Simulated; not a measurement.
# LiGaI2: what a guessed cell relaxes into

Where does this trial cell of LiGaI2 go when cell and atoms are let free?

Method: DFT PBE, scalar-relativistic, plane waves, PAW.

### Step 1. Starting point

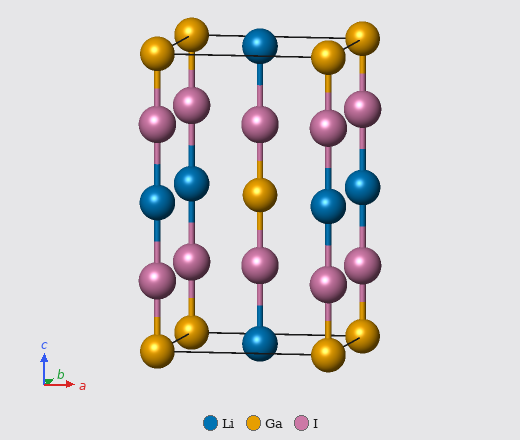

Start, viewed slightly off an axis; lithium blue, gallium amber, iodine pink. Atoms on the faces are drawn again on the opposite ones. The cell drawn here is the conventional one.

Coordinates:

```xyz
4
Lattice="-2.7058 2.7058 4.6449 2.7058 -2.7058 4.6449 2.7058 2.7058 -4.6449" Properties=species:S:1:pos:R:3 pbc="T T T"
Li    0.0000    0.0000    4.6449
Ga    0.0000    0.0000    0.0000
I     0.0000    0.0000    2.2017
I     0.0000    0.0000    7.0881
```

Recipe of the guess: random cell by space group and Wyckoff sites (I4/mmm, No. 139). Its size is a rough estimate.

### Step 2. A first look at the guess

File input.yaml:

```yaml
crystal:
  lattice:
    - [-2.70582933, 2.70582933, 4.64489074]
    - [2.70582933, -2.70582933, 4.64489074]
    - [2.70582933, 2.70582933, -4.64489074]
  atoms:
    - { symbol: Li, position: [0.5, 0.5, 0.0] }
    - { symbol: Ga, position: [0.0, 0.0, 0.0] }
    - { symbol: I, position: [0.2370046, 0.2370046, 0.0] }
    - { symbol: I, position: [0.7629954, 0.7629954, 0.0] }
basis:
  ecutwfc: 420
kpoints:
  mp_grid: { grid: [4, 4, 4] }
hamiltonian:
  xc: pbe
scf:
  occupations: { method: gaussian, width: 0.1 }
  lower_state_search: "off"
output:
  forces: true
  stress: true
  eigenvalues: true
```

Command:

```sh
$ dft run input.yaml --threads 1 --pin off --max-ram 2560MiB --backend cpu --events-out ev --progress --plain --runs-dir out
```

The program printed (excerpt; [...] marks lines left out):

```text
Warning: RAYON_NUM_THREADS=1 ignored (pool sized by the plan → 1); use --threads N
[...]
Pseudopotentials: kind: paw
Pseudopotential: Li, paw, valence charge 3, recommended cutoff 420 eV (normal), Li.paw
Pseudopotential: Ga, paw, valence charge 13, recommended cutoff 420 eV (normal), Ga.paw
Pseudopotential: I, paw, valence charge 17, recommended cutoff 420 eV (normal), I.paw
Functional definition: PBE
[...]
Crystal: 4 atoms, lattice volume = 136.030 Å³
Basis set: ecut = 420 eV, 2655 PW (Γ), exchange–correlation on 90×90×90 points (8 copies of the dense FFT grid, shifted against one another)
Bands: 30, of which v1, the nominal top of the filled ones, is band 25 counted from 1 (24 counted from 0)
Symmetry: 16 space group operations
[...]
SCF converged after 9 iterations
Free energy (F): -19010.472429 eV
[...]
E sigma→0 (E₀):  -19010.461222 eV
Entropy (-TS):   -0.022414 eV (-5.603 meV/atom)
Fermi energy:    5.906220 eV
[...]
--- Forces (eV/Å), atoms counted from 1 ---
  atom   1  Li    -0.00000000     0.00000000     0.00000000
  atom   2  Ga     0.00000000    -0.00000000    -0.00000000
  atom   3  I     -0.00000000     0.00000000     5.95946386
  atom   4  I      0.00000000    -0.00000000    -5.95946386
[...]
--- Stress (GPa, compression-positive) ---
        1.170565      -0.000000       0.000000
       -0.000000       1.170565       0.000000
        0.000000      -0.000000      40.470871
  P = ⅓ Tr σ = 14.2707 GPa (142.707 kbar)
--- Band table (eV; the first three rows and the last of 13) ---
[...]
```

It took 3.7 s on 1 thread of Intel Xeon 6975P-C (Granite Rapids), shared host; peak memory 0.47 GiB.

Read-out: pressure 14.3 GPa, largest force 5.96 eV/Å, gap on this mesh none (metal). A guess like this is first relaxed loosely on the coarse mesh.

[end of part 1 of 4]
